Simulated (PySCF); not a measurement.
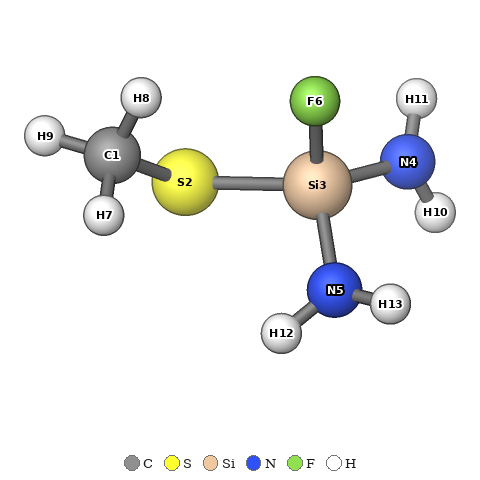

Geometry used (CH₇FN₂SSi, SMILES CS[Si](N)(N)F).

Hartree-Fock orbital energies near the frontier, HF/def2-SVPD in PySCF 2.14.0, at a PBE0-D3(BJ)/def2-SVP geometry (no frequency check), isolated molecule; empty levels in grey, levels within 0.03 eV side by side.

Where do the frontier orbitals lie?

Answer. HOMO at −9.71 eV, LUMO at 2.31 eV, 12.02 eV apart.

List the levels with the atoms that carry most of them (a dash for levels above zero or within 0.03 eV of another, where shares mean little).

Answer.
| orbital | energy (eV) | Löwdin shares |
| --- | --- | --- |
| LUMO+1 | 2.58 | – |
| LUMO | 2.31 | – |
| HOMO | −9.71 | S2 74 %, C1 11 %, Si3 6 % |
| HOMO−1 | −11.14 | N4 33 %, S2 32 %, Si3 12 % |
| HOMO−2 | −11.74 | N5 60 %, N4 11 %, Si3 7 % |

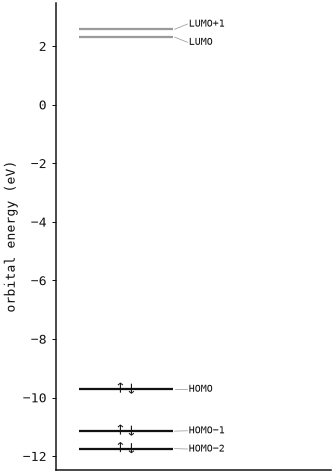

Note: one conformer of a flexible molecule; empty levels above zero depend strongly on the basis.

Run time: the TDDFT HF/def2-SVPD run behind this (13 atoms in its input) took 25 s of wall time on one thread of Arm Neoverse N1, with a peak memory of 0.72 GiB. The host was shared with other jobs.
